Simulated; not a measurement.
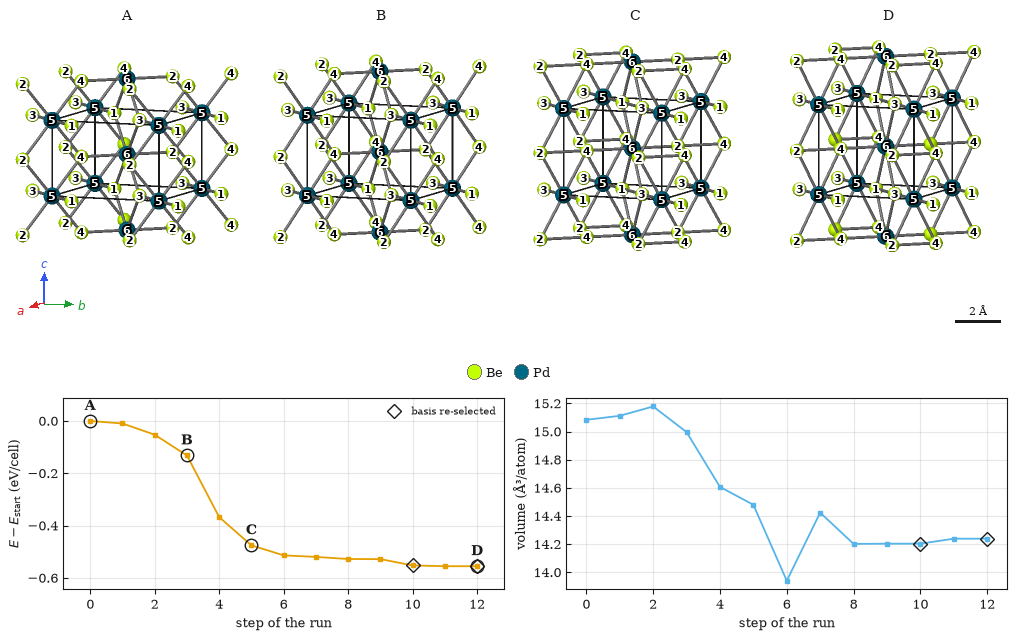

Frames of a relaxation of solid Be$_{2}$Pd (built on the rutile_136 type), marked on the history of the run. Style: ball-and-stick. Shown: the cell of the calculation, slightly off an axis.

Case: rutile type (P4_2/mnm, No. 136).

The calculation used DFT PBE, scalar-relativistic, plane waves, PAW.

Input
```yaml
crystal:
  lattice:
    - [5.1534129714, 0.0, 0.0]
    - [0.0, 5.1534129714, 0.0]
    - [0.0, 0.0, 3.4077689513]
  atoms:
    - { symbol: Be, position: [0.3043419422, 0.3043419422, 0.0] }
    - { symbol: Be, position: [0.1956580578, 0.8043419422, 0.5] }
    - { symbol: Be, position: [0.6956580578, 0.6956580578, 0.0] }
    - { symbol: Be, position: [0.8043419422, 0.1956580578, 0.5] }
    - { symbol: Pd, position: [0.0, 0.0, 0.0] }
    - { symbol: Pd, position: [0.5, 0.5, 0.5] }
basis:
  ecutwfc: 420
kpoints:
  mp_grid: { grid: [8, 8, 12] }
hamiltonian:
  xc: pbe
scf:
  occupations: { method: gaussian, width: 0.1 }
output:
  forces: true
  stress: true
  eigenvalues: true
relax:
  adjacent_minimum: "off"
  f_tol: 0.01
  max_steps: 80
  cell: { stress_tol: 0.05 }
```

Run as
```bash
dft run input.yaml --threads 1 --pin off --max-ram 2560MiB --backend cpu --events-out ev --progress --plain --runs-dir out
```

**What happens along the run?**

After 10 accepted moves (12 points after the start) the energy has fallen by 0.555 eV per cell of the calculation. The largest force component goes from 0.0079 to 0.0038 eV/Å. Pressure: 0.31 GPa at the start and −0.01 GPa at the end. At 2 points the geometry stayed and the basis and grid were re-selected for the new cell (energy shift of 24.1 meV per cell of the calculation at most each time). The largest moves relative to the cell, 0.21 Å, are those of Be1, Be2, Be3 and Be4. Be2 goes along [−1 1 0]. Pd stays in place. The drawn cell changes as follows: a = b 5.153 → 4.592 Å (−10.9 %), c 3.408 → 4.051 Å (+18.9 %); the volume changes by −5.6 %. Among the contacts that change: Be1–Be3 2.852 → 2.117 Å, Be1–Pd6 2.222 → 2.285 Å, Be1–Pd5 2.218 → 2.189 Å. Among the angles between lasting bonds that change: Pd5–Be2–Pd5 100.1° → 124.8°, Be1–Pd6–Be3 79.9° → 55.2°, Be1–Pd6–Be1 100.1° → 124.8°. The space group stays P4_2/mnm (No. 136). Energy changes below include the shifts from bases selected anew. From step 0 to 3: Be atoms move most (0.07 Å), volume −0.6 %, energy −0.132 eV per cell of the calculation. From step 3 to 5: Be atoms move most (0.11 Å), volume −3.4 %, energy −0.344 eV per cell of the calculation. From step 5 to 12: Be atoms move most (0.04 Å), volume −1.7 %, energy −79.8 meV per cell of the calculation.

Timing: the PBE cell relaxation behind this (6 atoms in its input) took 87 s of wall time on one thread of Intel Xeon 6975P-C (Granite Rapids), with a peak memory of 0.54 GiB. The host was shared, so the time is rough. The program was a development build.
